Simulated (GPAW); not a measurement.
# free-standing square Gd monolayer, spacing 3.42 A: cost and accuracy of all numerical settings together

Aim: see how far moments and order energies of free-standing square Gd monolayer, spacing 3.42 A move with all numerical settings together, and what each rung costs.

Method: LDA with U = 3.6 eV on Gd f; plane waves with GPAW's PAW setups, scalar-relativistic, in GPAW 26.7.0.

### 1. The structure

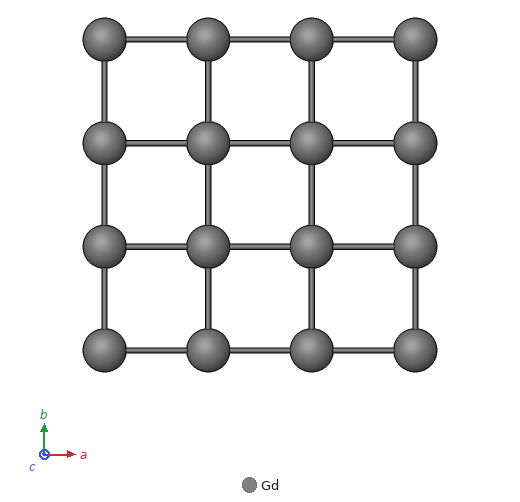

The cell as given, from above (gadolinium grey). 3×3×1 cells are drawn. Some periodic images of atoms are drawn too.

The cell holds 1 atom: 1 Gd. Its edges and angles: a = 3.420 Å, b = 3.420 Å, c = 14.000 Å, α = 90.0°, β = 90.0°, γ = 90.0°. model lattice. Vacuum lies along c.

### 2. Rung 1 (280 eV, mesh 4×4×1), start ferro +

Several settings change at once from rung to rung, from a quick look to a careful run; the headings and inputs name them.

order1.py reads:

```python
import json
import numpy as np
from ase import Atoms
from ase.parallel import paropen, parprint
from gpaw import GPAW

atoms = Atoms(['Gd'],
    cell=[[3.42, 0.0, 0.0],
         [0.0, 3.42, 0.0],
         [0.0, 0.0, 14.0]],
    scaled_positions=[[0.0, 0.0, 0.5]],
    pbc=True,
    magmoms=[7.0])
atoms.calc = GPAW(mode={'name': 'pw', 'ecut': 280},
    xc='LDA',
    kpts={'size': (4, 4, 1), 'gamma': True},
    occupations={'name': 'fermi-dirac', 'width': 0.2},
    convergence={'density': 1e-05, 'energy': 1e-05},
    maxiter=200,
    setups={'Gd': ':f,3.6'},
    symmetry={'tolerance': 1e-4},
    txt='order1.txt')
e = atoms.get_potential_energy(force_consistent=True)
res = {'free_energy': e, 'energy_sigma0': atoms.get_potential_energy(), 'fermi_energy': atoms.calc.get_fermi_level()}
res['moments'] = atoms.get_magnetic_moments().tolist()
res['total'] = atoms.get_magnetic_moment()
parprint('site moments (muB):', np.round(res['moments'], 3))
parprint(f"total moment: {res['total']:.3f} muB")
parprint(f'free energy: {e:.6f} eV')
atoms.calc.write('order1.gpw')
with paropen('results.json', 'w') as f:
    json.dump(res, f)
```

The run is started by

```bash
OMP_NUM_THREADS=1 mpirun -n 2 gpaw python order1.py > order1.log
```

Numbers of over 12 decimals in the logs are rounded to 6 here.

Output:

```text
site moments (muB): [7.219]
total moment: 8.231 muB
free energy: -11.731571 eV

--- order1.txt ---
Input parameters:
  mode=PW(ecut=280),
  convergence={'density': 1e-05, 'energy': 1e-05},
  kpts=MonkhorstPack(size=(4, 4, 1), gamma=True),
  maxiter=200,
  occupations=Occupations(name='fermi-dirac', width=0.2),
  setups={'Gd': ':f,3.6'},
  symmetry=Symmetry(tolerance=0.0001),
  xc=XC(name='LDA')

Diagonalizing LCAO Hamiltonian
Converting LCAO to pw mode
   .-------.
  /|       |
 * |       |
 | |       |
 | |       |
 | |       |
 | |       |
 | |       |
 | |       |
 | |       |
 Gd|       |
 | |       |
 | |       |
 | |       |
 | |       |
 | |       |
 | |       |
 | .-------.
 |/       /
 *-------*

Atoms  # Å, Bohr magnetons
|   | symbol |        x |        y |        z |    initial magnetic moments |
|---|--------|----------|----------|----------|-----------------------------|
| 0 |     Gd | 0.000000 | 0.000000 | 7.000000 | ( 0.0000,  0.0000,  7.0000) |

Unit cell  # Å
| periodic |        x |        y |         z |   lengths |    angles |
|----------|----------|----------|-----------|-----------|-----------|
|      yes | 3.420000 | 0.000000 |  0.000000 |  3.420000 | 90.000000 |
|      yes | 0.000000 | 3.420000 |  0.000000 |  3.420000 | 90.000000 |
|      yes | 0.000000 | 0.000000 | 14.000000 | 14.000000 | 90.000000 |

Number of symmetries: 16

BZ-sampling:
  Number of BZ points: 16
  Number of IBZ points: 6

  Monkhorst-Pack size: [4, 4, 1]
  Monkhorst-Pack shift: [0.125, 0.125, 0.0]

Plane wave coefficients: 1771
Cutoff: 280.0 eV

Spin-components: 2 (collinear spins)
Bands:           19
Projectors:      8
Spin-degeneracy: 1
Datatype:        complex128

Parallelization:
  kpt:    2
  domain: 1
  band:   1

Density:
  Valence electrons: 18.0
  Components: 2
  Grid points: [14 14 56]
  Charge: 0.0  # |e|

Potential:
  Grid points: [14 14 56]

[... setups left out ...]
Reference energy: -306496.020064  # eV

eigensolver:
  PPCG
  Converge bands: occupied
  niter=2

density mixing:
  MSR1-Mixer
  Pratt-step length: 0.05
  Maximum mixing coefficient: 0.75
  Old densities: 10
  SVD Regularization: 0.005
  Good broyden scale: 1.0
  Trust region scale: 1.0
  Backstep threshold: 4.0
  History deletion threshold: 6.0
  Fourier metric: weight=20.0, sigma=0.015

occupation numbers:
  Fermi-Dirac:
    width: 0.2000  # eV

poisson solver:
  ecut: 2240.0  # eV

xc functional:
  name: None

convergence criteria:
- Maximum integral of absolute [dens]ity change: 1e-05 electrons / valence electron
- Maximum [total energy] change in last 3 cyles: 1e-05 eV / valence electron
- Maximum integral of absolute [eigenst]ate change: 4e-08 eV^2 / valence electron
maximum number of iterations: 200

SCF iterations
|iter     |      energy | eigst |  dens |  magmom |
|---------|-------------|-------|-------|---------|
|iter:   1|       0s |  -16.410648 | -0.08 |       |  +7.0023|
|iter:   2|       1s |  -13.975283 | -0.98 | -0.52 |  +6.9845|
|iter:   3|       2s |  -12.964358 | -1.34 | -0.84 |  +7.0672|
|iter:   4|       2s |  -11.571054 | -0.70 | -0.92 |  +7.3234|
|iter:   5|       3s |  -12.993348 | -0.91 | -1.22 |  +7.6045|
|iter:   6|       4s |  -11.503586 | -1.48 | -0.53 |  +7.4507|
|iter:   7|       4s |  -11.559795 | -2.76 | -1.39 |  +7.5595|
|iter:   8|       5s |  -11.523968 | -2.42 | -1.26 |  +7.6184|
|iter:   9|       6s |  -11.572586 | -2.07 | -1.54 |  +7.5748|
|iter:  10|       6s |  -11.593120 | -3.35 | -1.42 |  +7.5895|
|iter:  11|       7s |  -11.558566 | -2.63 | -1.40 |  +7.6762|
|iter:  12|       7s |  -11.556912 | -2.85 | -1.54 |  +7.8165|
|iter:  13|       8s |  -11.571507 | -3.62 | -1.73 |  +8.0429|
|iter:  14|       9s |  -11.580410 | -3.54 | -2.05 |  +8.1225|
|iter:  15|       9s |  -11.580198 | -4.64 | -2.20 |  +8.1749|
|iter:  16|      10s |  -11.579510 | -4.47 | -2.48 |  +8.2105|
|iter:  17|      11s |  -11.579477 | -5.57 | -3.01 |  +8.2230|
|iter:  18|      11s |  -11.579546c| -6.82 | -3.49 |  +8.2292|
|iter:  19|      12s |  -11.579578c| -8.07c| -4.12 |  +8.2305|
|iter:  20|      12s |  -11.579591c| -7.97c| -4.59 |  +8.2310|
|iter:  21|      13s |  -11.579592c| -9.03c| -5.42c|  +8.2311|

Converged in 21 steps
Energy contributions relative to reference atoms: (reference = -306496.020064)

Energy contributions:
  Kinetic:          39.298317
  Coulomb:         -34.570158
  Zero:             -0.051369
  External:          0.000000
  Xc:              -16.104404
  Entropy:          -0.303957
  Spinorbit:         0.000000
  ----------------------------
  Free energy:     -11.731571
  Extrapolated:    -11.579592

dipole moment: (-19.072433, -19.072433, -0.000001)  # |e|*Ang

Total magnetic moment: (0.000000, 0.000000, 8.231079)

Local magnetic moments
|        x |        y |        z |
|----------|----------|----------|
| 0.000000 | 0.000000 | 7.218712 |  # Gd   0

Fermi level: -0.987
Eigenvalues  # (at kpt = [0.000, 0.000, 0.000])
| band index |      eig [eV] | occ [0-1] |      eig [eV] | occ [0-1] |
|------------|---------------|-----------|---------------|-----------|
|          0 |       -47.240 |     1.000 |       -44.053 |     1.000 |
|        ... |               |           |               |           |
|          2 |       -24.228 |     1.000 |       -21.688 |     1.000 |
|          3 |       -24.228 |     1.000 |       -21.688 |     1.000 |
|          4 |        -8.349 |     1.000 |        -3.743 |     1.000 |
|          5 |        -8.316 |     1.000 |        -0.795 |     0.277 |
|          6 |        -8.292 |     1.000 |        -0.287 |     0.029 |
|          7 |        -8.292 |     1.000 |        -0.199 |     0.019 |
|          8 |        -8.254 |     1.000 |         0.315 |     0.001 |
|          9 |        -8.206 |     1.000 |         0.344 |     0.001 |
|         10 |        -8.206 |     1.000 |         0.413 |     0.001 |
|         11 |        -4.691 |     1.000 |         0.413 |     0.001 |
|         12 |        -2.082 |     0.996 |         0.514 |     0.001 |
|         13 |        -1.214 |     0.756 |         0.514 |     0.001 |
|         14 |        -0.803 |     0.285 |         0.514 |     0.001 |
|         15 |         1.782 |     0.000 |         2.376 |     0.000 |
|         16 |         1.782 |     0.000 |         3.263 |     0.000 |
|        ... |               |           |               |           |
|         18 |         3.125 |     0.000 |         3.413 |     0.000 |

No gap
No difference between direct/indirect transitions
```

Elapsed: 18 s, on 2 MPI ranks of Arm Neoverse N1, shared host; peak memory 0.37 GiB.

Spin moment in the augmentation sphere by atom:

```
atom  spin moment in the augmentation sphere (μB)
 Gd1                                         7.22
```

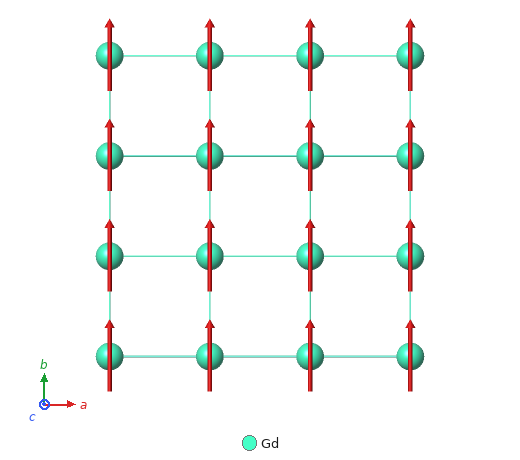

Spin moment in the augmentation sphere as arrows, the longest 7.22 μB. Up and down stand for the sign. Arrows give size and sign along the axis of quantisation, drawn up and down the page. 3×3×1 cells are drawn. Some periodic images of atoms are drawn too.

Read from the output:

| Item | Value |
| --- | --- |
| magnetization | 8.231 μB |
| final state | ferromagnetic |

After 21 cycles the largest moment stands at 7.22 μB.

### 3. Rung 1 (280 eV, mesh 2×4×1), start antiferro q=(1/2,1/2,0) +-

The second start gives the energy difference between the two end states, the quantity that is followed up the ladder. Its q is in fractions of the reciprocal vectors of the first run's cell.

order2.py is the script of step 2 with these lines changed:

```diff
@@ -6,12 +6,13 @@
 
-atoms = Atoms(['Gd'],
-    cell=[[3.42, 0.0, 0.0],
-         [0.0, 3.42, 0.0],
+atoms = Atoms(['Gd', 'Gd'],
+    cell=[[6.84, 0.0, 0.0],
+         [3.42, 3.42, 0.0],
          [0.0, 0.0, 14.0]],
-    scaled_positions=[[0.0, 0.0, 0.5]],
+    scaled_positions=[[0.0, 0.0, 0.5],
+         [0.5, 0.0, 0.5]],
     pbc=True,
-    magmoms=[7.0])
+    magmoms=[7.0, -7.0])
 atoms.calc = GPAW(mode={'name': 'pw', 'ecut': 280},
     xc='LDA',
-    kpts={'size': (4, 4, 1), 'gamma': True},
+    kpts={'size': (2, 4, 1), 'gamma': True},
     occupations={'name': 'fermi-dirac', 'width': 0.2},
@@ -21,3 +22,3 @@
     symmetry={'tolerance': 1e-4},
-    txt='order1.txt')
+    txt='order2.txt')
 e = atoms.get_potential_energy(force_consistent=True)
@@ -29,3 +30,3 @@
 parprint(f'free energy: {e:.6f} eV')
-atoms.calc.write('order1.gpw')
+atoms.calc.write('order2.gpw')
 with paropen('results.json', 'w') as f:
```

The run is started by

```bash
OMP_NUM_THREADS=1 mpirun -n 2 gpaw python order2.py > order2.log
```

Output:

```text
UserWarning: Initial realspace grid (27,20,56) inconsistent with symmetries.
UserWarning: Initial realspace grid (27,20,56) inconsistent with symmetries.
UserWarning: Using symmetrized grid: (27,27,56).

UserWarning: Using symmetrized grid: (27,27,56).

site moments (muB): [ 7.021 -7.021]
total moment: -0.000 muB
free energy: -23.267677 eV

--- order2.txt ---
Input parameters:
  mode=PW(ecut=280),
  convergence={'density': 1e-05, 'energy': 1e-05},
  kpts=MonkhorstPack(size=(2, 4, 1), gamma=True),
  maxiter=200,
  occupations=Occupations(name='fermi-dirac', width=0.2),
  setups={'Gd': ':f,3.6'},
  symmetry=Symmetry(tolerance=0.0001),
  xc=XC(name='LDA')

Diagonalizing LCAO Hamiltonian
Converting LCAO to pw mode

       Gd      Gd

Atoms  # Å, Bohr magnetons
|   | symbol |        x |        y |        z |    initial magnetic moments |
|---|--------|----------|----------|----------|-----------------------------|
| 0 |     Gd | 0.000000 | 0.000000 | 7.000000 | ( 0.0000,  0.0000,  7.0000) |
| 1 |     Gd | 3.420000 | 0.000000 | 7.000000 | ( 0.0000,  0.0000, -7.0000) |

Number of symmetries: 8

BZ-sampling:
  Number of BZ points: 8
  Number of IBZ points: 5

  Monkhorst-Pack size: [2, 4, 1]
  Monkhorst-Pack shift: [0.25, 0.125, 0.0]

Plane wave coefficients: 3495
Cutoff: 280.0 eV

Spin-components: 2 (collinear spins)
Bands:           26
Projectors:      16
Spin-degeneracy: 1
Datatype:        complex128

Parallelization:
  kpt:    2
  domain: 1
  band:   1

Density:
  Valence electrons: 36.0
  Components: 2
  Grid points: [27 27 56]
  Charge: 0.0  # |e|

Potential:
  Grid points: [27 27 56]

[... setups left out ...]
[...]
|iter:  91|     201s |  -22.882791c| -7.27 | -5.45c|  -0.0000|
|iter:  92|     203s |  -22.882791c| -7.37 | -5.45c|  -0.0000|
|iter:  93|     205s |  -22.882792c| -7.35 | -5.47c|  -0.0000|
|iter:  94|     206s |  -22.882794c| -7.45c| -5.52c|  -0.0000|

Converged in 94 steps
Energy contributions relative to reference atoms: (reference = -612992.040127)

Energy contributions:
  Kinetic:          81.958676
  Coulomb:         -72.418360
  Zero:             -0.174922
  External:          0.000000
  Xc:              -31.863306
  Entropy:          -0.769765
  Spinorbit:         0.000000
  ----------------------------
  Free energy:     -23.267677
  Extrapolated:    -22.882794

dipole moment: (-76.237445, -38.118728, -0.000002)  # |e|*Ang

Total magnetic moment: (0.000000, 0.000000, -0.000022)

Local magnetic moments
|        x |        y |         z |
|----------|----------|-----------|
| 0.000000 | 0.000000 |  7.021486 |  # Gd   0
| 0.000000 | 0.000000 | -7.021499 |  # Gd   1

Fermi level: -0.910
Eigenvalues  # (at kpt = [0.000, 0.000, 0.000])
| band index |      eig [eV] | occ [0-1] |      eig [eV] | occ [0-1] |
|------------|---------------|-----------|---------------|-----------|
|          0 |       -47.059 |     1.000 |       -47.059 |     1.000 |
|        ... |               |           |               |           |
|         10 |        -8.151 |     1.000 |        -8.151 |     1.000 |
|         11 |        -8.113 |     1.000 |        -8.113 |     1.000 |
|         12 |        -8.110 |     1.000 |        -8.110 |     1.000 |
|         13 |        -8.043 |     1.000 |        -8.043 |     1.000 |
[...]
|         22 |         0.439 |     0.001 |         0.439 |     0.001 |
|         23 |         0.471 |     0.001 |         0.471 |     0.001 |
|         24 |         0.471 |     0.001 |         0.471 |     0.001 |
|         25 |         0.558 |     0.001 |         0.497 |     0.001 |

No gap
No difference between direct/indirect transitions
```

Elapsed: 3.6 min, on 2 MPI ranks; peak memory 0.53 GiB.

Spin moment in the augmentation sphere by atom:

```
atom  spin moment in the augmentation sphere (μB)
 Gd1                                         7.02
 Gd2                                        -7.02
```

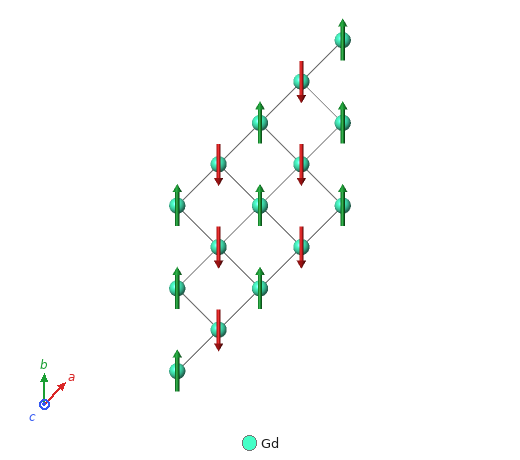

Spin moment in the augmentation sphere as arrows, the longest 7.02 μB. Up and down stand for the sign. Arrows give size and sign along the axis of quantisation, drawn up and down the page. The two directions have two colours. 2×2×1 cells are drawn. Some periodic images of atoms are drawn too.

Numbers from this step:

* magnetization: 0 μB
* final state: antiferromagnetic

This start lies +97.7 meV a seeded atom from the first; its largest moment is 7.02 μB.

### 4. Rung 2 (380 eV, mesh 6×6×1), start ferro +

order1.py is the script of step 2 with these lines changed:

```diff
@@ -13,6 +13,6 @@
     magmoms=[7.0])
-atoms.calc = GPAW(mode={'name': 'pw', 'ecut': 280},
+atoms.calc = GPAW(mode={'name': 'pw', 'ecut': 380},
     xc='LDA',
-    kpts={'size': (4, 4, 1), 'gamma': True},
-    occupations={'name': 'fermi-dirac', 'width': 0.2},
+    kpts={'size': (6, 6, 1), 'gamma': True},
+    occupations={'name': 'fermi-dirac', 'width': 0.15},
     convergence={'density': 1e-05, 'energy': 1e-05},
```

The run is started by

```bash
OMP_NUM_THREADS=1 mpirun -n 2 gpaw python order1.py > order1.log
```

Output:

```text
site moments (muB): [7.269]
total moment: 8.328 muB
free energy: -11.850396 eV

--- order1.txt ---
Input parameters:
  mode=PW(ecut=380),
  convergence={'density': 1e-05, 'energy': 1e-05},
  kpts=MonkhorstPack(size=(6, 6, 1), gamma=True),
  maxiter=200,
  occupations=Occupations(name='fermi-dirac', width=0.15),
  setups={'Gd': ':f,3.6'},
  symmetry=Symmetry(tolerance=0.0001),
  xc=XC(name='LDA')

[...]
|          5 |        -8.395 |     1.000 |        -0.604 |     0.087 |
[...]
|         14 |        -0.784 |     0.241 |         0.467 |     0.000 |
|         15 |         1.835 |     0.000 |         2.365 |     0.000 |
|         16 |         1.835 |     0.000 |         3.357 |     0.000 |
|        ... |               |           |               |           |
|         18 |         3.119 |     0.000 |         3.414 |     0.000 |

No gap
No difference between direct/indirect transitions

[key lines of the parts left out:]
Free energy:     -11.850396
Converged in 22 steps
dipole moment: (-19.084915, -19.084915, -0.000001)  # |e|*Ang
Fermi level: -0.955
```

The job ended after 32 s (2 MPI ranks; peak memory 0.41 GiB).

Read from the output:

```
magnetization  : 8.328 μB
final state    : ferromagnetic
largest moment : 7.269 μB
```

The largest moment moves by +0.05 μB from rung 1, at 1.8 times its CPU time.

### 5. Rung 2 (380 eV, mesh 3×6×1), start antiferro q=(1/2,1/2,0) +-

order2.py is the script of step 3 with these lines changed:

```diff
@@ -14,6 +14,6 @@
     magmoms=[7.0, -7.0])
-atoms.calc = GPAW(mode={'name': 'pw', 'ecut': 280},
+atoms.calc = GPAW(mode={'name': 'pw', 'ecut': 380},
     xc='LDA',
-    kpts={'size': (2, 4, 1), 'gamma': True},
-    occupations={'name': 'fermi-dirac', 'width': 0.2},
+    kpts={'size': (3, 6, 1), 'gamma': True},
+    occupations={'name': 'fermi-dirac', 'width': 0.15},
     convergence={'density': 1e-05, 'energy': 1e-05},
```

The run is started by

```bash
OMP_NUM_THREADS=1 mpirun -n 2 gpaw python order2.py > order2.log
```

Output:

```text
UserWarning: Initial realspace grid (32,24,63) inconsistent with symmetries.
UserWarning: Initial realspace grid (32,24,63) inconsistent with symmetries.
UserWarning: Using symmetrized grid: (32,32,63).

UserWarning: Using symmetrized grid: (32,32,63).

site moments (muB): [ 7.035 -7.035]
total moment: 0.000 muB
free energy: -23.427157 eV

--- order2.txt ---
Input parameters:
  mode=PW(ecut=380),
[...]
|         12 |        -8.162 |     1.000 |        -8.162 |     1.000 |
|         13 |        -8.092 |     1.000 |        -8.092 |     1.000 |
[...]
|         22 |         0.391 |     0.000 |         0.391 |     0.000 |
|         23 |         0.426 |     0.000 |         0.426 |     0.000 |
|         24 |         0.452 |     0.000 |         0.452 |     0.000 |
|         25 |         0.476 |     0.000 |         0.476 |     0.000 |

No gap
No difference between direct/indirect transitions

[key lines of the parts left out:]
Free energy:     -23.427157
Converged in 82 steps
dipole moment: (-76.271836, -38.135915, -0.000002)  # |e|*Ang
Fermi level: -0.834
```

The job ended after 5.9 min (2 MPI ranks; peak memory 0.67 GiB).

Read from the output:

```
magnetization  : 0 μB
final state    : antiferromagnetic
largest moment : 7.035 μB
```

This start lies +136.8 meV a seeded atom from the first, a change of +39.1 meV since rung 1; its largest moment is 7.04 μB.

### 6. Rung 3 (500 eV, mesh 8×8×1), start ferro +

order1.py is the script of step 4 with these lines changed:

```diff
@@ -13,6 +13,6 @@
     magmoms=[7.0])
-atoms.calc = GPAW(mode={'name': 'pw', 'ecut': 380},
+atoms.calc = GPAW(mode={'name': 'pw', 'ecut': 500},
     xc='LDA',
-    kpts={'size': (6, 6, 1), 'gamma': True},
-    occupations={'name': 'fermi-dirac', 'width': 0.15},
+    kpts={'size': (8, 8, 1), 'gamma': True},
+    occupations={'name': 'fermi-dirac', 'width': 0.1},
     convergence={'density': 1e-05, 'energy': 1e-05},
```

The run is started by

```bash
OMP_NUM_THREADS=1 mpirun -n 2 gpaw python order1.py > order1.log
```

Output:

```text
site moments (muB): [7.282]
total moment: 8.340 muB
free energy: -11.956628 eV

--- order1.txt ---
Input parameters:
  mode=PW(ecut=500),
  convergence={'density': 1e-05, 'energy': 1e-05},
  kpts=MonkhorstPack(size=(8, 8, 1), gamma=True),
  maxiter=200,
  occupations=Occupations(name='fermi-dirac', width=0.1),
  setups={'Gd': ':f,3.6'},
  symmetry=Symmetry(tolerance=0.0001),
  xc=XC(name='LDA')

[...]
|          5 |        -8.505 |     1.000 |        -0.665 |     0.050 |
[...]
|         14 |        -0.808 |     0.182 |         0.362 |     0.000 |
|         15 |         1.801 |     0.000 |         2.371 |     0.000 |
|         16 |         1.801 |     0.000 |         3.346 |     0.000 |
|        ... |               |           |               |           |
|         18 |         3.115 |     0.000 |         3.420 |     0.000 |

No gap
No difference between direct/indirect transitions

[key lines of the parts left out:]
Free energy:     -11.956628
Converged in 22 steps
dipole moment: (-19.087304, -19.087304, -0.000001)  # |e|*Ang
Fermi level: -0.959
```

Run time: 77 s. Hardware: 2 MPI ranks; peak memory 0.48 GiB.

Numbers from this step:

* magnetization: 8.340 μB
* final state: ferromagnetic
* largest moment: 7.282 μB

The largest moment moves by +0.01 μB from rung 2, at 2.4 times its CPU time.

(Continued in part 2 of 2.)

[Logs and program files are shortened in this print: banners, set-up blocks, solver, clock and traceback lines can be left out without a mark of their own.]

[Logs are printed without paths, hosts, clocks, repeated set-up lines and the standing remarks that a program may print on its own settings, such as how far it seeks lower states.]

[Hosts, paths, dates, database ids (printed as entryN), source tags and the programs' standing remarks are cut or masked in the printed files.]

[Where a cell is said to come from a database of computed structures, the database is the Materials Project.]
